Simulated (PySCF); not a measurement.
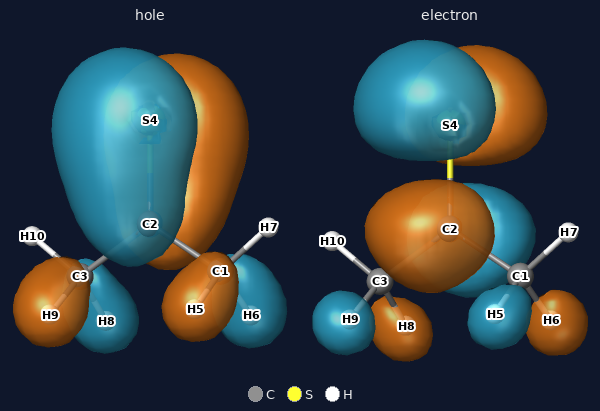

Figure. C$_{3}$H$_{6}$S, SMILES `CC(C)=S`. Leading natural transition orbital pair of S₂ (full linear response singlet states); the surfaces enclose about 78 % of each orbital's density.

Level of theory: CAM-B3LYP/def2-SVP (PySCF), at a geometry from GFN2-xTB. No frequency check shows the geometry to be a minimum. GFN2-xTB bond lengths at metals and heavier atoms can be off by up to 0.1 Å and shapes distorted, which carries into these values. Without diffuse functions Rydberg states are missing, so the states' numbers hold for this basis only.

Input

```python
import numpy as np
from pyscf import gto, scf, dft, tdscf
from pyscf.scf import atom_ks, atom_hf
from scipy.linalg import block_diag

def solve(mol, dm0=None, hcore=None):
    mf = (dft.UKS if mol.spin else dft.RKS)(mol, xc='camb3lyp')
    mf.grids.level = 3
    mf = mf.density_fit(auxbasis='def2-universal-jkfit')
    mf.conv_tol, mf.max_cycle = 1e-8, 80
    if hcore is not None:
        mf.get_hcore = lambda *args: hcore
    mf.kernel(dm0)
    if not mf.converged:
        mf = mf.newton().run(mf.mo_coeff, mf.mo_occ, max_cycle=30)
    assert mf.converged, 'SCF not converged'
    return mf

mol = gto.M(atom='''
C      1.04844     1.26704     0.00032
C      0.26587    -0.00001     0.00037
C      1.04830    -1.26715    -0.00049
S     -1.35787     0.00004    -0.00004
H      1.69336     1.30865     0.87875
H      1.69317     1.30939    -0.87812
H      0.38869     2.13038    -0.00179
H      1.69316    -1.30882    -0.87896
H      1.69335    -1.30920     0.87791
H      0.38845    -2.13041     0.00167
''', basis='def2-svp', charge=0, spin=0, verbose=4)
mf = solve(mol)
td = mf.TDDFT()
td.nstates, td.singlet, td.conv_tol = 4, True, 1e-5
td.kernel()
td.analyze()
x, y = np.array([p[0] for p in td.xy]), np.array([p[1] + 0 * p[0] for p in td.xy])
f, mu = td.oscillator_strength(), td.transition_dipole()
nto = [td.get_nto(state=i + 1, verbose=4) for i in range(len(td.e))]
# spherically averaged free atoms, for the promolecule
atm = atom_ks.get_atm_nrks(mol, xc='camb3lyp')
pro = block_diag(*[(atm[a[0]][2] * atm[a[0]][3]) @ atm[a[0]][2].T for a in mol._atom])
np.savez('result.npz', e=td.e, f=f, ok=td.converged, w=[n[0] for n in nto], nto=[n[1] for n in nto], x=x, y=y, c=mf.mo_coeff, occ=mf.mo_occ, eps=mf.mo_energy, pro=pro, mu=mu)
```

Command:

```sh
OMP_NUM_THREADS=1 python input.py
```

The run took 5.2 min on 1 thread of Arm Neoverse V2, on a shared host, peak memory 0.63 GiB.

> What kind of excitation is it, and where does it lie?

6.10 eV (203 nm), f = 0.276 (bright), π → π*; the leading pair carries 94 %; hole on S4 (59 %) and C2 (22 %), electron on S4 (42 %), C2 (36 %) and C1 and C3 (5 % each); their centroids lie 0.2 Å apart. The HOMO–LUMO gap is 6.93 eV.
